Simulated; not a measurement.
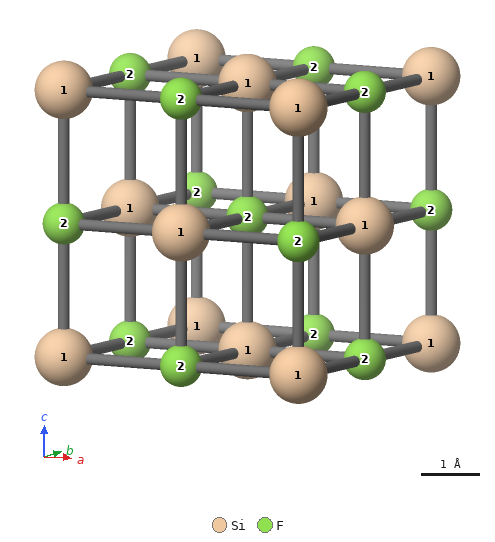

The input geometry (ball-and-stick view of the cell 4 times as large as that of the calculation, set on its symmetry axes, seen at an oblique angle; atoms are numbered from 1 in the order of the input). Near neighbours in the crystal (not all of them lie inside the picture): Si has 6 F at 2.35 Å; F has 6 Si at 2.35 Å.

## Geometry relaxation of SiF (part 1 of 2)

SiF (Fm-3m, 2 atoms in the cell), computed with DFT PBE, scalar-relativistic, plane waves, PAW, no spin polarisation.

The structure was made by a generator, so it may or may not be a known phase. Figures and captions count atoms from 1; the log counts them from 0 in places.

The input:
```yaml
crystal:
  lattice:
    - [0.0, 2.34921273, 2.34921273]
    - [2.34921273, 0.0, 2.34921273]
    - [2.34921273, 2.34921273, 0.0]
  atoms:
    - { symbol: Si, position: [0.0, 0.0, 0.0] }
    - { symbol: F, position: [0.5, 0.5, 0.5] }
basis:
  ecutwfc: 420
kpoints:
  mp_grid: { grid: [6, 6, 6] }
hamiltonian:
  xc: pbe
scf:
  occupations: { method: gaussian, width: 0.1 }
  lower_state_search: "off"
output:
  forces: true
  stress: true
  eigenvalues: true
relax:
  adjacent_minimum: "off"
  f_tol: 0.04
  max_steps: 70
  cell: { stress_tol: 0.4 }
```

Hardware: 1 thread of Arm Neoverse V2, 24 GiB of memory available, shared host.

Command:
```bash
dft run input.yaml --threads 1 --pin off --max-ram 2560MiB --backend cpu --events-out ev --progress --plain --runs-dir out
```

What the program printed:
```
Engine: dft, aarch64-unknown-linux-gnu
Pseudopotentials: kind: paw
Pseudopotential: Si, paw, valence charge 4, recommended cutoff 420 eV (normal), Si.paw
Pseudopotential: F, paw, valence charge 7, recommended cutoff 420 eV (normal), F.paw
Functional definition: PBE
  parameter kappa = 0.804
  parameter beta = 0.06672455060314922
  exchange = pbe_x(kappa = kappa, mu = beta*pi^2/3)
  correlation = pbe_c(beta = beta)
Crystal: 2 atoms, lattice volume = 25.930 Å³
Basis set: ecut = 420 eV, 531 PW (Γ), exchange–correlation on 48×48×48 points (8 copies of the dense FFT grid, shifted against one another)
Bands: 10, of which v1, the nominal top of the filled ones, is band 6 counted from 1 (5 counted from 0)
Symmetry: 48 space group operations
Space group: Fm-3m (ITA 225), of the structure as read, at distance tolerance 3.0e-5 Å
k-points: 16 of 216
Non-local potential: Si, projectors of the file, l = 0: 2, l = 1: 2, l = 2: 2
Non-local potential: F, projectors of the file, l = 0: 2, l = 1: 2, l = 2: 1
PAW form: soft (Blöchl's): semilocal exchange-correlation on the pseudo side does not see the compensation charge
PAW one-centre angular grid: Si, 110 points (default); XC on 64 Gauss nodes
PAW one-centre angular grid: F, 110 points (default); XC on 64 Gauss nodes
Initial density: superposition of atomic densities (neutral atoms: chi_scale 0, normalization atom), corrected by the library's trained network
Initial wavefunctions: pseudopotential atomic-orbital guess
Functional: x = pbe(κ = 0.804, μ = 0.2195149727645171), c = pbe(β = 0.06672455060314922)
SCF iter   1: F=—  HF=-1441.558643 eV  |F-HF|=—  |Δ(HF+E_count)|=         —  Δρ=6.14e-3  dr2=8.81e-3  ethr=1.77e-3  ⟨swp⟩=6.8  Hψ=1104  notcnv=0
preconditioner: auto → none  [metal: Δε(μ)=0.067 eV  Ē_g=12.084 eV  σ=0.100 eV  W_gap=0.36  n_scr=8 (ndim 8)  ℏωp=21.9 eV  f_vac=0.000  D(μ)=1.46/eV (n_scr^D=14)  sad-step TF]
SCF iter   2: F=—  HF=-1441.557723 eV  |F-HF|=—  |Δ(HF+E_count)|=   9.20e-4  Δρ=3.73e-3  dr2=3.69e-3  ethr=8.01e-5  ⟨swp⟩=1.2  Hψ=296  notcnv=0
SCF iter   3: F=—  HF=-1441.557291 eV  |F-HF|=—  |Δ(HF+E_count)|=   4.32e-4  Δρ=3.85e-4  dr2=1.50e-5  ethr=3.35e-5  ⟨swp⟩=2.6  Hψ=248  notcnv=0  defer=1
SCF iter   4: F=—  HF=-1441.557294 eV  |F-HF|=—  |Δ(HF+E_count)|=   3.00e-6  Δρ=1.30e-4  dr2=3.29e-6  ethr=1.36e-7  ⟨swp⟩=2.0  Hψ=237  notcnv=0  defer=1
iter 5 did not close the SCF: its close was put off for the readings that it lacked (scf_convergence_deferred on its scf_iter line)
SCF iter   5: F=-1441.557293 eV  HF=-1441.557293 eV  |F-HF|=5.84e-8  |Δ(HF+E_count)|=   7.05e-7  Δρ=1.95e-5  dr2=7.62e-8  ethr=2.99e-8  ⟨swp⟩=2.4  Hψ=239  notcnv=0  defer=1
SCF iter   6: F=-1441.557293 eV  HF=-1441.557293 eV  |F-HF|=1.10e-9  |Δ(HF+E_count)|=   1.27e-8  Δρ=2.61e-6  dr2=1.32e-9  ethr=6.93e-10  ⟨swp⟩=3.8  Hψ=686  notcnv=0
SCF 1 converged in 6 iterations: F = -1441.557293 eV  dr2 = 1.32e-9
  greatest PAW one-centre occupation: 0.949 electrons in one spin orbital (limit 2), on the F atom at site 1 (counted from 0), in its partial waves of l = 0
relax step   1: F+E_penalty+E_count = -1441.55729327 eV  Δ(F+E_penalty+E_count) = +0.000e0 eV  max|allowed force component| = 6.755e-30 eV/Å  Δτ_max = 0.0000 Å  P = +21.062 GPa  Ω = 25.930 Å³  (6 SCF iters, dr2 threshold 1.00e-7 eV, accepted)
Crystal: 2 atoms, lattice volume = 29.910 Å³
Basis set: ecut = 420 eV, 561 PW (Γ), exchange–correlation on 48×48×48 points (8 copies of the dense FFT grid, shifted against one another)
Initial density: handed on by an earlier stage of this run
Initial wavefunctions: those handed on with the density
iter 1 solved again at ethr=4.59e-4 eV; its pass at ethr=3.10e-3 eV (dr2=5.05e-2 eV) is discarded
SCF iter   1: F=—  HF=-1441.842641 eV  |F-HF|=—  |Δ(HF+E_count)|=         —  Δρ=1.06e-2  dr2=5.08e-2  ethr=4.59e-4  ⟨swp⟩=1.0  Hψ=1297  notcnv=0
preconditioner: auto → none  [insulator: Δε(μ)=0.492 eV  Ē_g=11.287 eV  σ=0.100 eV  W_gap=0.56  n_scr=8 (ndim 8)  ℏωp=20.4 eV  f_vac=0.000  D(μ)=1.51/eV (n_scr^D=14)  ε∞_Penn≈4.3]
SCF iter   2: F=—  HF=-1441.830096 eV  |F-HF|=—  |Δ(HF+E_count)|=   1.25e-2  Δρ=4.80e-3  dr2=1.03e-2  ethr=4.59e-4  ⟨swp⟩=1.0  Hψ=160  notcnv=0
SCF iter   3: F=—  HF=-1441.826951 eV  |F-HF|=—  |Δ(HF+E_count)|=   3.15e-3  Δρ=3.12e-4  dr2=2.03e-5  ethr=9.34e-5  ⟨swp⟩=1.7  Hψ=215  notcnv=0
SCF iter   4: F=—  HF=-1441.826965 eV  |F-HF|=—  |Δ(HF+E_count)|=   1.43e-5  Δρ=8.54e-5  dr2=9.30e-7  ethr=1.84e-7  ⟨swp⟩=2.4  Hψ=287  notcnv=0
iter 5 did not close the SCF: its close was put off for the readings that it lacked (scf_convergence_deferred on its scf_iter line)
SCF iter   5: F=-1441.826966 eV  HF=-1441.826966 eV  |F-HF|=1.88e-8  |Δ(HF+E_count)|=   8.03e-7  Δρ=1.04e-5  dr2=1.39e-8  ethr=8.46e-9  ⟨swp⟩=2.8  Hψ=242  notcnv=0
SCF iter   6: F=-1441.826966 eV  HF=-1441.826966 eV  |F-HF|=1.02e-10  |Δ(HF+E_count)|=   2.36e-8  Δρ=1.02e-6  dr2=1.59e-10  ethr=1.26e-10  ⟨swp⟩=2.7  Hψ=553  notcnv=0
SCF 2 converged in 6 iterations: F = -1441.826966 eV  dr2 = 1.59e-10
  greatest PAW one-centre occupation: 0.946 electrons in one spin orbital (limit 2), on the F atom at site 1 (counted from 0), in its partial waves of l = 0
relax step   2: F+E_penalty+E_count = -1441.82696624 eV  Δ(F+E_penalty+E_count) = -2.697e-1 eV  max|allowed force component| = 9.664e-30 eV/Å  Δτ_max = 0.0000 Å  P = +3.136 GPa  Ω = 29.910 Å³  energy of the carried Pulay correction = -1.031e-2 eV  (6 SCF iters, dr2 threshold 2.00e-7 eV, accepted)
Crystal: 2 atoms, lattice volume = 30.734 Å³
Basis set: ecut = 420 eV, 609 PW (Γ), exchange–correlation on 48×48×48 points (8 copies of the dense FFT grid, shifted against one another)
iter 1 solved again at ethr=1.52e-5 eV; its pass at ethr=3.10e-3 eV (dr2=1.68e-3 eV) is discarded
SCF iter   1: F=—  HF=-1441.834664 eV  |F-HF|=—  |Δ(HF+E_count)|=         —  Δρ=2.04e-3  dr2=1.83e-3  ethr=1.52e-5  ⟨swp⟩=1.6  Hψ=1220  notcnv=0
preconditioner: auto → none  [insulator: Δε(μ)=0.513 eV  Ē_g=10.989 eV  σ=0.100 eV  W_gap=0.54  n_scr=8 (ndim 8)  ℏωp=20.1 eV  f_vac=0.000  D(μ)=1.50/eV (n_scr^D=14)  ε∞_Penn≈4.3]
SCF iter   2: F=—  HF=-1441.834233 eV  |F-HF|=—  |Δ(HF+E_count)|=   4.31e-4  Δρ=9.19e-4  dr2=3.66e-4  ethr=1.52e-5  ⟨swp⟩=1.0  Hψ=160  notcnv=0
SCF iter   3: F=—  HF=-1441.834119 eV  |F-HF|=—  |Δ(HF+E_count)|=   1.14e-4  Δρ=7.60e-5  dr2=1.56e-6  ethr=3.33e-6  ⟨swp⟩=1.8  Hψ=202  notcnv=0
SCF iter   4: F=—  HF=-1441.834124 eV  |F-HF|=—  |Δ(HF+E_count)|=   5.66e-6  Δρ=1.47e-5  dr2=2.75e-8  ethr=1.42e-8  ⟨swp⟩=2.3  Hψ=227  notcnv=0
iter 5 did not close the SCF: its close was put off for the readings that it lacked (scf_convergence_deferred on its scf_iter line)
SCF iter   5: F=-1441.834124 eV  HF=-1441.834124 eV  |F-HF|=8.66e-10  |Δ(HF+E_count)|=   3.38e-8  Δρ=2.08e-6  dr2=3.63e-10  ethr=2.50e-10  ⟨swp⟩=2.1  Hψ=237  notcnv=0
SCF iter   6: F=-1441.834124 eV  HF=-1441.834124 eV  |F-HF|=2.27e-12  |Δ(HF+E_count)|=   1.05e-9  Δρ=1.02e-7  dr2=1.38e-12  ethr=3.30e-12  ⟨swp⟩=1.0  Hψ=457  notcnv=0
SCF 3 converged in 6 iterations: F = -1441.834124 eV  dr2 = 1.38e-12
  greatest PAW one-centre occupation: 0.945 electrons in one spin orbital (limit 2), on the F atom at site 1 (counted from 0), in its partial waves of l = 0
relax step   3: F+E_penalty+E_count = -1441.83412439 eV  Δ(F+E_penalty+E_count) = -7.158e-3 eV  max|allowed force component| = 1.910e-29 eV/Å  Δτ_max = 0.0000 Å  P = +0.448 GPa  Ω = 30.734 Å³  energy of the carried Pulay correction = -1.227e-2 eV  (6 SCF iters, dr2 threshold 2.00e-7 eV, accepted)
Crystal: 2 atoms, lattice volume = 30.876 Å³
iter 1 solved again at ethr=5.41e-7 eV; its pass at ethr=3.10e-3 eV (dr2=5.95e-5 eV) is discarded
SCF iter   1: F=—  HF=-1441.834005 eV  |F-HF|=—  |Δ(HF+E_count)|=         —  Δρ=3.47e-4  dr2=5.23e-5  ethr=5.41e-7  ⟨swp⟩=2.1  Hψ=1163  notcnv=0
preconditioner: auto → none  [insulator: Δε(μ)=0.513 eV  Ē_g=10.936 eV  σ=0.100 eV  W_gap=0.54  n_scr=8 (ndim 8)  ℏωp=20.0 eV  f_vac=0.000  D(μ)=1.51/eV (n_scr^D=14)  ε∞_Penn≈4.4]
SCF iter   2: F=—  HF=-1441.833999 eV  |F-HF|=—  |Δ(HF+E_count)|=   6.16e-6  Δρ=1.59e-4  dr2=1.09e-5  ethr=4.76e-7  ⟨swp⟩=1.0  Hψ=160  notcnv=0
iter 3 did not close the SCF: its close was put off for the readings that it lacked (scf_convergence_deferred on its scf_iter line)
SCF iter   3: F=-1441.833996 eV  HF=-1441.833996 eV  |F-HF|=4.25e-9  |Δ(HF+E_count)|=   3.20e-6  Δρ=8.03e-6  dr2=1.49e-8  ethr=9.90e-8  ⟨swp⟩=2.1  Hψ=208  notcnv=0
iter 4 did not close the SCF: its close was put off for the readings that it lacked (scf_convergence_deferred on its scf_iter line)
SCF iter   4: F=-1441.833996 eV  HF=-1441.833996 eV  |F-HF|=5.10e-10  |Δ(HF+E_count)|=   8.61e-9  Δρ=2.16e-6  dr2=6.18e-10  ethr=1.36e-10  ⟨swp⟩=2.3  Hψ=246  notcnv=0
iter 5 did not close the SCF: its close was put off for the readings that it lacked (scf_convergence_deferred on its scf_iter line)
SCF iter   5: F=-1441.833996 eV  HF=-1441.833996 eV  |F-HF|=5.00e-12  |Δ(HF+E_count)|=  6.53e-10  Δρ=3.31e-7  dr2=1.46e-11  ethr=5.61e-12  ⟨swp⟩=2.1  Hψ=233  notcnv=0
SCF iter   6: F=-1441.833996 eV  HF=-1441.833996 eV  |F-HF|=4.55e-13  |Δ(HF+E_count)|=  4.77e-12  Δρ=5.17e-8  dr2=5.91e-13  ethr=1.00e-12  ⟨swp⟩=1.0  Hψ=384  notcnv=0
SCF 4 converged in 6 iterations: F = -1441.833996 eV  dr2 = 5.91e-13
relax step   4: F+E_penalty+E_count = -1441.83399573 eV  Δ(F+E_penalty+E_count) = +1.287e-4 eV  max|allowed force component| = 7.889e-30 eV/Å  Δτ_max = 0.0000 Å  P = +0.010 GPa  Ω = 30.876 Å³  energy of the carried Pulay correction = -1.260e-2 eV  (6 SCF iters, dr2 threshold 2.00e-7 eV, accepted)
Initial wavefunctions: pseudopotential atomic-orbital guess (no wavefunctions were taken with the density)
iter 1 solved again at ethr=1.13e-5 eV; its pass at ethr=3.10e-3 eV (dr2=1.24e-3 eV) is discarded
SCF iter   1: F=—  HF=-1441.873790 eV  |F-HF|=—  |Δ(HF+E_count)|=         —  Δρ=2.85e-3  dr2=4.37e-4  ethr=1.13e-5  ⟨swp⟩=2.0  Hψ=1409  notcnv=0
preconditioner: auto → none  [insulator: Δε(μ)=0.512 eV  Ē_g=10.933 eV  σ=0.100 eV  W_gap=0.54  n_scr=8 (ndim 8)  ℏωp=20.0 eV  f_vac=0.000  D(μ)=1.51/eV (n_scr^D=14)  ε∞_Penn≈4.4]
SCF iter   2: F=—  HF=-1441.874085 eV  |F-HF|=—  |Δ(HF+E_count)|=   2.95e-4  Δρ=1.09e-3  dr2=4.42e-5  ethr=3.97e-6  ⟨swp⟩=2.6  Hψ=244  notcnv=0
SCF iter   3: F=—  HF=-1441.874232 eV  |F-HF|=—  |Δ(HF+E_count)|=   1.47e-4  Δρ=2.27e-4  dr2=2.09e-6  ethr=4.01e-7  ⟨swp⟩=2.7  Hψ=261  notcnv=0
SCF iter   4: F=—  HF=-1441.874243 eV  |F-HF|=—  |Δ(HF+E_count)|=   1.16e-5  Δρ=1.07e-5  dr2=1.72e-8  ethr=1.90e-8  ⟨swp⟩=2.2  Hψ=229  notcnv=0
SCF iter   5: F=—  HF=-1441.874243 eV  |F-HF|=—  |Δ(HF+E_count)|=   2.05e-7  Δρ=8.16e-7  dr2=1.52e-10  ethr=1.56e-10  ⟨swp⟩=2.7  Hψ=248  notcnv=0
SCF iter   6: F=-1441.874243 eV  HF=-1441.874243 eV  |F-HF|=4.55e-13  |Δ(HF+E_count)|=  5.68e-12  Δρ=4.07e-8  dr2=1.25e-13  ethr=1.38e-12  ⟨swp⟩=1.4  Hψ=485  notcnv=0
SCF 5 converged in 6 iterations: F = -1441.874243 eV  dr2 = 1.25e-13
  greatest PAW one-centre occupation: 0.944 electrons in one spin orbital (limit 2), on the F atom at site 1 (counted from 0), in its partial waves of l = 0
relax step   5: F+E_penalty+E_count = -1441.87424328 eV  Δ(F+E_penalty+E_count) = -4.025e-2 eV  max|allowed force component| = 8.595e-30 eV/Å  Δτ_max = 0.0000 Å  P = +2.136 GPa  Ω = 30.876 Å³  stress off target by 2.14e0 GPa  SCF on the basis re-selected at this cell (its energy is not comparable with the rows above)  (6 SCF iters)
basis re-selected at this cell: Δ(F+E_penalty+E_count) = -4.025e-2 eV, ΔP = +2.126 GPa vs the last step (what re-selecting the basis moved, of the pressure what is left beyond the Pulay correction that the steps carried, after the strain that the cell walked since its last selection, with what the two solves' SCF thresholds leave and, on support functions, any second-order correction that the steps lacked; it is no measure of the basis error at this ecutwfc). This SCF's stress stands 2.14e0 GPa from its target on what of the cell is left free (relax.cell.stress_tol is 4.00e-1 GPa) and its largest allowed force component is 8.60e-30 eV/Å (relax.f_tol is 4.00e-2 eV/Å): not within both, so this SCF does not close the relaxation
Crystal: 2 atoms, lattice volume = 31.576 Å³
iter 1 solved again at ethr=1.14e-5 eV; its pass at ethr=3.10e-3 eV (dr2=1.25e-3 eV) is discarded
SCF iter   1: F=—  HF=-1441.878318 eV  |F-HF|=—  |Δ(HF+E_count)|=         —  Δρ=1.72e-3  dr2=1.36e-3  ethr=1.14e-5  ⟨swp⟩=1.0  Hψ=1224  notcnv=0
preconditioner: auto → none  [insulator: Δε(μ)=0.499 eV  Ē_g=10.810 eV  σ=0.100 eV  W_gap=0.54  n_scr=8 (ndim 8)  ℏωp=19.8 eV  f_vac=0.000  D(μ)=1.51/eV (n_scr^D=14)  ε∞_Penn≈4.4]
SCF iter   2: F=—  HF=-1441.878006 eV  |F-HF|=—  |Δ(HF+E_count)|=   3.12e-4  Δρ=7.21e-4  dr2=2.57e-4  ethr=1.14e-5  ⟨swp⟩=1.0  Hψ=160  notcnv=0
SCF iter   3: F=—  HF=-1441.877931 eV  |F-HF|=—  |Δ(HF+E_count)|=   7.51e-5  Δρ=5.37e-5  dr2=9.74e-7  ethr=2.33e-6  ⟨swp⟩=1.8  Hψ=200  notcnv=0
SCF iter   4: F=—  HF=-1441.877936 eV  |F-HF|=—  |Δ(HF+E_count)|=   5.12e-6  Δρ=1.10e-5  dr2=1.62e-8  ethr=8.86e-9  ⟨swp⟩=2.4  Hψ=232  notcnv=0
iter 5 did not close the SCF: its close was put off for the readings that it lacked (scf_convergence_deferred on its scf_iter line)
SCF iter   5: F=-1441.877936 eV  HF=-1441.877936 eV  |F-HF|=2.12e-10  |Δ(HF+E_count)|=   2.24e-8  Δρ=1.52e-6  dr2=1.89e-10  ethr=1.47e-10  ⟨swp⟩=2.2  Hψ=236  notcnv=0
SCF iter   6: F=-1441.877936 eV  HF=-1441.877936 eV  |F-HF|=9.09e-12  |Δ(HF+E_count)|=  2.60e-10  Δρ=2.37e-7  dr2=1.04e-11  ethr=1.72e-12  ⟨swp⟩=1.0  Hψ=462  notcnv=0
SCF 6 converged in 6 iterations: F = -1441.877936 eV  dr2 = 1.04e-11
relax step   6: F+E_penalty+E_count = -1441.87793590 eV  Δ(F+E_penalty+E_count) = -3.693e-3 eV  max|allowed force component| = 1.910e-29 eV/Å  Δτ_max = 0.0000 Å  P = +0.492 GPa  Ω = 31.576 Å³  energy of the carried Pulay correction = -1.983e-3 eV  (6 SCF iters, dr2 threshold 2.00e-7 eV, accepted)
```

Time and hardware: the PBE cell relaxation behind this (2 atoms in its input) took 3.5 s of wall time on one thread of Arm Neoverse V2. The machine was shared with other jobs. The program was a development build.
